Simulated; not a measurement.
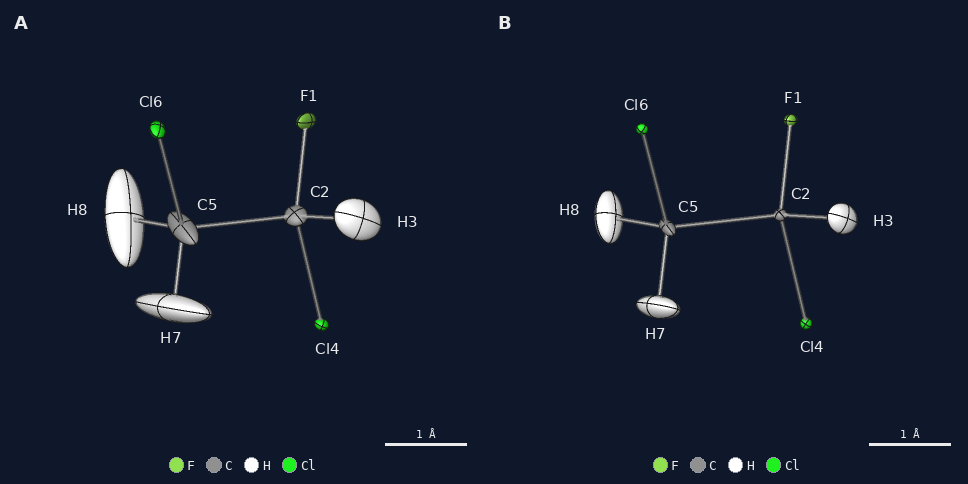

Displacement ellipsoids at the 50 % level, from the internal vibrations of the free molecule (harmonic, no overall translation or rotation; no half-axis is drawn under 0.075 Å). Vibrations computed with RKS PBE0-D4/def2-TZVP. One panel is for 200 K, the other for 900 K.

> Which panel is for 900 K?

A.

> How much does the mean-square displacement of F1 grow, and why?

U_eq goes from 0.0028 to 0.0104 Å², a factor of 3.7. Modes below kT (626 cm⁻¹ at 900 K) grow about in proportion to T, and the lowest lies at 109 cm⁻¹; the mean-square amplitude of a mode is its zero-point value times coth(ħω/2kT), which comes close to 1 only above about 3kT.

The PBE0-D4/def2-TZVP vibrational analysis behind this (8 atoms in its input) needed 84 s (wall time) on 4 threads (processor not recorded). The program was a development build.
